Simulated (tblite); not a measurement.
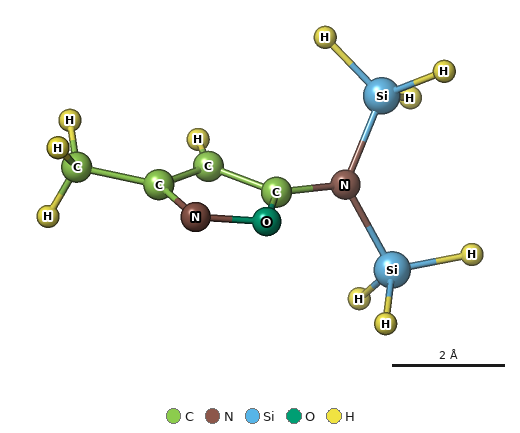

**Figure 1.** The starting structure (ball-and-stick view, seen at a tilt). Bond lengths as drawn: C–C 1.38 to 1.51 Å, C–H 1.09 to 1.12 Å, C–N 1.34 to 1.44 Å, C–O 1.34 Å, H–Si 1.46 to 1.50 Å, N–O 1.32 Å and N–Si 1.78 to 1.80 Å.

# Geometry relaxation of C₄H₁₀N₂OSi₂

The run: geometry relaxation of C₄H₁₀N₂OSi₂. Method and program: GFN2-xTB geometry optimisation, gas phase (tblite 0.8.0).

It belongs to a series of runs on one base structure; here: constitutional isomer.

**The input**
```
{"job": {"kind": "relax", "xc": "GFN2-xTB", "basis": "xTB"}, "charge": 0, "multiplicity": 1}
C      3.482000    -0.484800    -0.477700
C      2.153400     0.147700    -0.132000
C      0.940800    -0.466800    -0.361000
C      0.005700     0.456100     0.109800
N     -1.415500     0.234700     0.082700
Si    -2.388300     1.403000    -0.887500
Si    -2.168300    -1.140600     0.935100
O      0.646900     1.517600     0.612600
N      1.942700     1.330700     0.467900
H      4.192100    -0.286500     0.341100
H      3.795200    -0.100700    -1.443800
H      3.315800    -1.590100    -0.532400
H      0.734900    -1.429600    -0.817900
H     -2.350800     0.983400    -2.294600
H     -1.839100     2.782300    -0.691200
H     -3.804200     1.363200    -0.443100
H     -1.190800    -2.169200     1.294300
H     -2.858600    -0.764600     2.174300
H     -3.203900    -1.776600     0.071000
```

The first line tells a small driver script what to run in tblite; the rest is the geometry in Å.

Launched with:
```bash
OMP_NUM_THREADS=1 python <driver script> task.json out
```

**Output**
```
step      E/eV     max force
  0    -735.89263    2.526
  1    -736.11785    0.901
  2    -736.18004    0.528
  3    -736.22418    0.811
  4    -736.25748    0.637
  5    -736.29383    0.469
  6    -736.32189    0.347
  7    -736.34505    0.361
  8    -736.36071    0.271
  9    -736.37369    0.338
 10    -736.38536    0.269
 11    -736.39336    0.188
 12    -736.39795    0.136
 13    -736.40118    0.130
 14    -736.40433    0.126
 15    -736.40731    0.126
 16    -736.40947    0.117
 17    -736.41108    0.105
 18    -736.41309    0.123
 19    -736.41620    0.174
 20    -736.42014    0.197
 21    -736.42396    0.159
 22    -736.42718    0.126
 23    -736.43022    0.174
 24    -736.43375    0.229
 25    -736.43751    0.195
 26    -736.44071    0.148
 27    -736.44354    0.162
 28    -736.44636    0.149
 29    -736.44898    0.120
 30    -736.45105    0.116
 31    -736.45278    0.118
 32    -736.45473    0.111
 33    -736.45725    0.127
 34    -736.45987    0.156
 35    -736.46205    0.150
 36    -736.46392    0.112
 37    -736.46585    0.108
 38    -736.46797    0.137
 39    -736.47025    0.140
 40    -736.47244    0.141
 41    -736.47460    0.128
 42    -736.47673    0.145
 43    -736.47923    0.138
 44    -736.48205    0.146
 45    -736.48645    0.156
 46    -736.49162    0.198
 47    -736.49730    0.234
 48    -736.50017    0.406
 49    -736.50670    0.180
 50    -736.51196    0.179
 51    -736.53155    0.291
 52    -736.54549    0.370
 53    -736.55748    0.361
 54    -736.56623    0.227
 55    -736.57130    0.183
 56    -736.54682    0.925
 57    -736.57790    0.170
 58    -736.58050    0.134
 59    -736.59251    0.232
 60    -736.59608    0.188
 61    -736.60170    0.164
 62    -736.60524    0.163
 63    -736.60899    0.150
 64    -736.61238    0.139
 65    -736.61533    0.101
 66    -736.61733    0.091
 67    -736.61908    0.111
 68    -736.62053    0.119
 69    -736.62218    0.086
 70    -736.62475    0.088
 71    -736.62598    0.090
 72    -736.62758    0.074
 73    -736.62829    0.045
 74    -736.62882    0.048
 75    -736.62926    0.050
 76    -736.62965    0.043
 77    -736.62993    0.033
 78    -736.63015    0.033
 79    -736.63036    0.046
 80    -736.63057    0.046
 81    -736.63077    0.033
 82    -736.63097    0.028
 83    -736.63114    0.026
 84    -736.63126    0.026
 85    -736.63133    0.023
 86    -736.63141    0.019
 87    -736.63152    0.033
 88    -736.63171    0.048
 89    -736.63203    0.054
 90    -736.63241    0.045
 91    -736.63274    0.037
 92    -736.63296    0.034
 93    -736.63317    0.038
 94    -736.63354    0.055
 95    -736.63416    0.073
 96    -736.63498    0.087
 97    -736.63571    0.077
 98    -736.63627    0.054
 99    -736.63667    0.048
100    -736.63704    0.055
101    -736.63743    0.047
102    -736.63784    0.065
103    -736.63830    0.062
104    -736.63881    0.056
105    -736.63940    0.055
106    -736.64001    0.088
107    -736.64105    0.133
108    -736.64269    0.156
109    -736.64496    0.150
110    -736.64584    0.146
111    -736.64822    0.080
112    -736.64927    0.094
113    -736.65054    0.081
114    -736.65175    0.103
115    -736.65300    0.098
116    -736.65395    0.083
117    -736.65508    0.074
118    -736.65651    0.115
119    -736.65854    0.154
120    -736.66062    0.181
121    -736.66384    0.136
122    -736.66674    0.102
123    -736.66916    0.123
124    -736.66826    0.244
125    -736.67276    0.136
126    -736.67416    0.102
127    -736.67636    0.174
128    -736.67865    0.097
129    -736.68183    0.098
130    -736.68634    0.079
131    -736.68779    0.072
132    -736.68906    0.067
133    -736.69042    0.059
134    -736.69121    0.049
135    -736.69166    0.038
136    -736.69201    0.041
137    -736.69234    0.043
138    -736.69268    0.038
139    -736.69301    0.036
140    -736.69323    0.026
141    -736.69335    0.023
142    -736.69343    0.023
143    -736.69352    0.024
144    -736.69366    0.031
145    -736.69380    0.028
146    -736.69392    0.019
147    -736.69399    0.017
148    -736.69404    0.019
149    -736.69410    0.020
150    -736.69417    0.023
151    -736.69428    0.027
152    -736.69442    0.035
153    -736.69460    0.034
154    -736.69480    0.033
155    -736.69501    0.030
156    -736.69523    0.029
157    -736.69547    0.035
158    -736.69572    0.040
159    -736.69598    0.040
160    -736.69632    0.053
161    -736.69684    0.070
162    -736.69765    0.081
163    -736.69855    0.083
164    -736.69069    0.419
165    -736.69958    0.051
166    -736.69994    0.042
167    -736.70070    0.054
168    -736.70092    0.055
169    -736.70146    0.038
170    -736.70173    0.040
171    -736.70227    0.043
172    -736.70271    0.052
173    -736.70310    0.039
174    -736.70326    0.023
175    -736.70329    0.058
176    -736.70343    0.021
177    -736.70350    0.019
178    -736.70362    0.020
179    -736.70370    0.027
180    -736.70377    0.021
181    -736.70383    0.013
182    -736.70387    0.013
183    -736.70390    0.014
184    -736.70394    0.016
185    -736.70398    0.017
186    -736.70404    0.018
187    -736.70409    0.016
188    -736.70414    0.019
189    -736.70420    0.017
190    -736.70426    0.019
191    -736.70434    0.021
192    -736.70436    0.073
193    -736.70441    0.049
194    -736.70452    0.022
195    -736.70456    0.017
196    -736.70465    0.014
197    -736.70468    0.018
198    -736.70475    0.030
199    -736.70481    0.031
200    -736.70488    0.016
201    -736.70493    0.019
202    -736.70497    0.019
203    -736.70502    0.016
204    -736.70506    0.013
205    -736.70510    0.016
206    -736.70513    0.022
207    -736.70517    0.020
208    -736.70521    0.023
209    -736.70525    0.016
210    -736.70527    0.012
211    -736.70529    0.007
```

**Trajectory as extended XYZ (Å, eV, eV/Å), 6 of the 212 frames kept, from step=0 to step=211**
```
19
Properties=species:S:1:pos:R:3:forces:R:3 step=0 energy=-735.89263
C     3.4820   -0.4848   -0.4777   -0.7700  -0.2340   0.8790
C     2.1534    0.1477   -0.1320    0.8880   0.7810   0.6620
C     0.9408   -0.4668   -0.3610   -1.6140   0.0240  -0.0460
C     0.0057    0.4561    0.1098   -1.7000  -1.8190  -0.4250
N    -1.4155    0.2347    0.0827    0.6970   0.8470   0.0720
Si   -2.3883    1.4030   -0.8875    0.3100   0.0450   0.6520
Si   -2.1683   -1.1406    0.9351   -0.0240   0.1070  -0.3960
O     0.6469    1.5176    0.6126   -1.6420  -0.3900  -0.2430
N     1.9427    1.3307    0.4679    2.1970  -0.8790  -0.6690
H     4.1921   -0.2865    0.3411   -0.0990   0.0700  -0.6730
H     3.7952   -0.1007   -1.4438    0.3210  -0.0640   0.1730
H     3.3158   -1.5901   -0.5324    0.2180   0.9290  -0.1000
H     0.7349   -1.4296   -0.8179    0.0500   0.5180   0.2250
H    -2.3508    0.9834   -2.2946    0.1340   0.0070   0.0650
H    -1.8391    2.7823   -0.6912   -0.1200  -0.6370  -0.0690
H    -3.8042    1.3632   -0.4431    0.4570  -0.0950   0.0280
H    -1.1908   -2.1692    1.2943    0.1860   0.1860  -0.1370
H    -2.8586   -0.7646    2.1743    0.1090   0.2630  -0.0540
H    -3.2039   -1.7766    0.0710    0.4020   0.3420   0.0570
19
Properties=species:S:1:pos:R:3:forces:R:3 step=42 energy=-736.47673
C     3.4638   -0.3994   -0.4205    0.0470   0.0050   0.0200
C     2.0696    0.0639   -0.2132   -0.0050   0.0260  -0.0090
C     0.8885   -0.7073   -0.3100   -0.0490   0.0070   0.0860
C    -0.1120    0.1949   -0.0577   -0.0170   0.0210  -0.0160
N    -1.4744    0.1137   -0.0216   -0.0040  -0.0140   0.0160
Si   -2.2903    1.5018   -0.7387    0.0480  -0.0390   0.1310
Si   -2.2368   -1.1721    0.8850   -0.0180   0.0130  -0.0360
O     0.4311    1.4031    0.1665    0.0420   0.0020  -0.0760
N     1.7890    1.3113    0.0626    0.0820  -0.0310  -0.0080
H     4.1104   -0.0017    0.3544    0.0350   0.0560   0.0690
H     3.8314   -0.0321   -1.3764    0.0170  -0.0550  -0.0470
H     3.5084   -1.4842   -0.4025   -0.0060  -0.0240  -0.0550
H     0.8140   -1.7504   -0.5361   -0.0870   0.0420   0.0180
H    -2.2261    1.2884   -2.1853    0.0160   0.0190  -0.0330
H    -1.6342    2.7352   -0.3261   -0.0780   0.0080  -0.0200
H    -3.6569    1.4217   -0.2359   -0.0300  -0.0410  -0.0090
H    -1.1817   -2.0772    1.3279    0.0210  -0.0050  -0.0340
H    -2.9073   -0.5760    2.0392   -0.0340   0.0130   0.0280
H    -3.1962   -1.8245   -0.0041    0.0200  -0.0020  -0.0280
19
Properties=species:S:1:pos:R:3:forces:R:3 step=84 energy=-736.63126
C     3.4687   -0.4202   -0.4142    0.0000   0.0030  -0.0060
C     2.0559    0.0408   -0.4110   -0.0030  -0.0120  -0.0030
C     0.9196   -0.6970   -0.0077   -0.0040   0.0160   0.0050
C    -0.1201    0.1820   -0.1726    0.0000  -0.0090   0.0060
N    -1.4575    0.1362    0.0313    0.0040  -0.0010   0.0070
Si   -2.2603    1.6172   -0.4901   -0.0110  -0.0050   0.0010
Si   -2.2502   -1.2379    0.7633   -0.0010   0.0030  -0.0070
O     0.3586    1.3441   -0.6448    0.0020  -0.0070   0.0010
N     1.7209    1.2461   -0.7925   -0.0030   0.0240   0.0090
H     4.0441    0.1447    0.3171    0.0000  -0.0030  -0.0030
H     3.9143   -0.2525   -1.3918    0.0070  -0.0040   0.0000
H     3.5160   -1.4769   -0.1659    0.0120  -0.0070  -0.0130
H     0.8881   -1.7079    0.3346   -0.0020  -0.0090   0.0110
H    -1.9730    1.8124   -1.9053    0.0010   0.0010  -0.0140
H    -1.8034    2.7118    0.3590    0.0020  -0.0050  -0.0040
H    -3.6727    1.3107   -0.2720   -0.0030   0.0060   0.0110
H    -1.2308   -2.1089    1.3364    0.0050   0.0010   0.0130
H    -3.1168   -0.7036    1.8101   -0.0190   0.0050   0.0030
H    -3.0113   -1.9320   -0.2763    0.0120   0.0010  -0.0170
19
Properties=species:S:1:pos:R:3:forces:R:3 step=127 energy=-736.67636
C     3.4329   -0.4633   -0.5096    0.0310  -0.0050   0.0380
C     2.0220    0.0063   -0.4826    0.0320   0.0490   0.0210
C     0.8948   -0.6726    0.0389    0.0450  -0.0630   0.0150
C    -0.1371    0.2091   -0.1472   -0.0520   0.0410  -0.0530
N    -1.4638    0.1876    0.1250    0.0020   0.0210  -0.0410
Si   -2.2512    1.6999   -0.3296    0.0300  -0.0610  -0.0540
Si   -2.2063   -1.2770    0.7115    0.0470  -0.1140   0.0650
O     0.3346    1.3204   -0.7370   -0.0100   0.0030   0.0290
N     1.6873    1.1869   -0.9382   -0.0490  -0.1070   0.0130
H     3.9484   -0.1208    0.3892   -0.0350  -0.0480  -0.0180
H     3.9537   -0.0479   -1.3684   -0.0520   0.0060  -0.0060
H     3.4743   -1.5503   -0.5426   -0.0220   0.0430   0.0020
H     0.8551   -1.6467    0.4787   -0.0010   0.0130  -0.0070
H    -2.1621    1.7759   -1.7831    0.0060   0.0980  -0.0360
H    -1.5698    2.7599    0.4002   -0.0370   0.0520  -0.0070
H    -3.6426    1.5446    0.0893    0.0410  -0.0240   0.0380
H    -1.5671   -1.6322    1.9850   -0.0170   0.0180  -0.0480
H    -3.6074   -0.9082    0.8934    0.0730  -0.0730  -0.0300
H    -2.0056   -2.3622   -0.2653   -0.0310   0.1520   0.0780
19
Properties=species:S:1:pos:R:3:forces:R:3 step=169 energy=-736.70146
C     3.4171   -0.4972   -0.5113   -0.0250  -0.0110   0.0020
C     2.0156   -0.0034   -0.4829    0.0000   0.0150   0.0280
C     0.8731   -0.6752    0.0129    0.0230  -0.0300  -0.0010
C    -0.1459    0.2214   -0.1799    0.0240   0.0060   0.0140
N    -1.4753    0.1993    0.0761    0.0200   0.0020  -0.0010
Si   -2.2802    1.6950   -0.3916    0.0030   0.0180  -0.0130
Si   -2.1429   -1.2450    0.7970    0.0020  -0.0020   0.0200
O     0.3472    1.3362   -0.7410   -0.0150   0.0200   0.0000
N     1.7008    1.1856   -0.9262   -0.0210  -0.0080  -0.0140
H     3.8401   -0.4661    0.4926   -0.0070  -0.0080  -0.0080
H     4.0136    0.1341   -1.1631   -0.0040   0.0040   0.0050
H     3.4479   -1.5265   -0.8637   -0.0040   0.0180  -0.0010
H     0.8190   -1.6552    0.4365   -0.0110   0.0010   0.0010
H    -2.0896    1.8662   -1.8276   -0.0110   0.0110  -0.0060
H    -1.7307    2.7901    0.4027    0.0240  -0.0290  -0.0080
H    -3.6790    1.4503   -0.0527   -0.0080  -0.0240   0.0020
H    -1.5004   -1.4429    2.0989    0.0060  -0.0060  -0.0110
H    -3.5687   -0.9860    0.9298   -0.0070   0.0200  -0.0090
H    -1.8714   -2.3716   -0.0989    0.0090   0.0030   0.0020
19
Properties=species:S:1:pos:R:3:forces:R:3 step=211 energy=-736.70529
C     3.4133   -0.4963   -0.5215    0.0030   0.0020   0.0020
C     2.0151    0.0016   -0.4736    0.0030   0.0010   0.0030
C     0.8765   -0.6712    0.0288    0.0020  -0.0010  -0.0040
C    -0.1441    0.2221   -0.1693    0.0010   0.0030   0.0010
N    -1.4734    0.1979    0.0820   -0.0030   0.0030  -0.0040
Si   -2.2811    1.6782   -0.4291   -0.0030   0.0000   0.0000
Si   -2.1393   -1.2285    0.8382    0.0010  -0.0020  -0.0070
O     0.3434    1.3349   -0.7388    0.0000   0.0010  -0.0010
N     1.6968    1.1863   -0.9252   -0.0030  -0.0040  -0.0020
H     3.7607   -0.7335    0.4826    0.0010  -0.0030   0.0040
H     4.0545    0.2647   -0.9558    0.0010   0.0040  -0.0010
H     3.4676   -1.4015   -1.1239   -0.0020  -0.0060   0.0010
H     0.8220   -1.6475    0.4606    0.0030   0.0000  -0.0010
H    -2.0931    1.8212   -1.8689   -0.0020  -0.0020   0.0030
H    -1.7246    2.7859    0.3408   -0.0010  -0.0030  -0.0010
H    -3.6790    1.4276   -0.0884    0.0000   0.0020   0.0030
H    -1.4984   -1.3970    2.1445    0.0030   0.0010  -0.0020
H    -3.5648   -0.9585    0.9523   -0.0060   0.0000   0.0040
H    -1.8618   -2.3772   -0.0276    0.0000   0.0030   0.0020
```

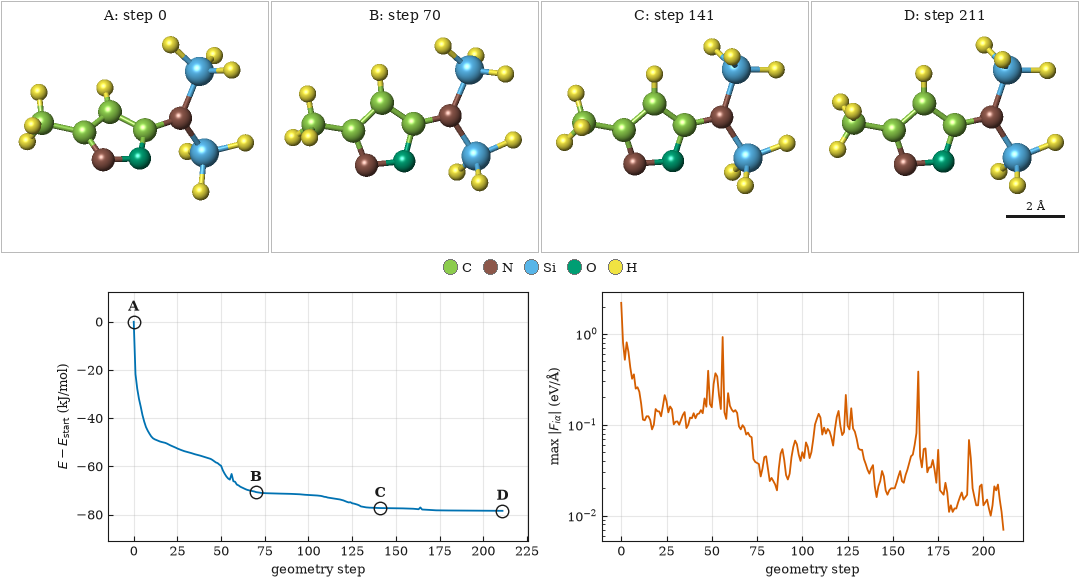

**Figure 2.** Frames of the relaxation (ball-and-stick view, seen at a tilt) above the curves, on which the letters mark them (steps are counted from 0).

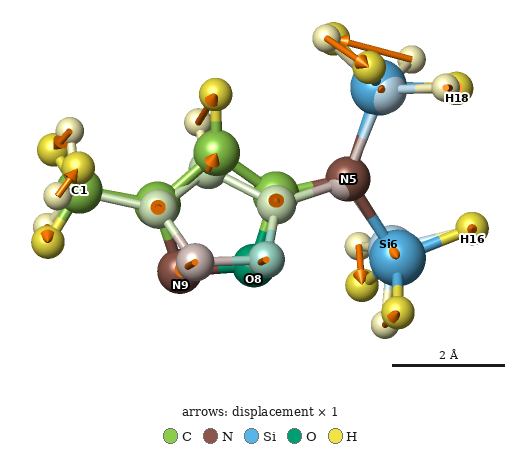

**Figure 3.** Start (faint) and end (solid) with the displacements as orange arrows, at true length (ball-and-stick view, seen at a tilt). The two geometries are laid on each other by the best rigid fit. The energy falls by 78.4 kJ/mol in 211 geometry steps. Largest force component: 2.2 eV/Å at the start, 0.007 eV/Å at the end. The atom that moves furthest after the best rigid fit is H19 (1.49 Å). By element the largest moves are H 1.49 Å, N 1.43 Å, O 1.43 Å, Si 0.48 Å, C 0.46 Å. Among the contacts that change: C4–N5 1.439 → 1.353 Å, O8–N9 1.317 → 1.374 Å, N5–Si6 1.803 → 1.762 Å, Si6–H15 1.498 → 1.459 Å. Among the angles that change: N5–C4–O8 127.1° → 116.8°, C3–C4–N5 123.6° → 133.9°, N5–Si7–H18 113.8° → 104.8°. (Atoms are counted from 1 in the order of the input.)

**Key numbers**

| quantity | value |
| --- | --- |
| outcome | converged |
| total energy | −736.7053 eV |
| hardware | 1 CPU thread, shared host |
| wall time | 3.4 s |
| peak memory | 0.18 GiB |

Hardware used: one thread of Arm Neoverse N1. The machine was shared with other jobs.
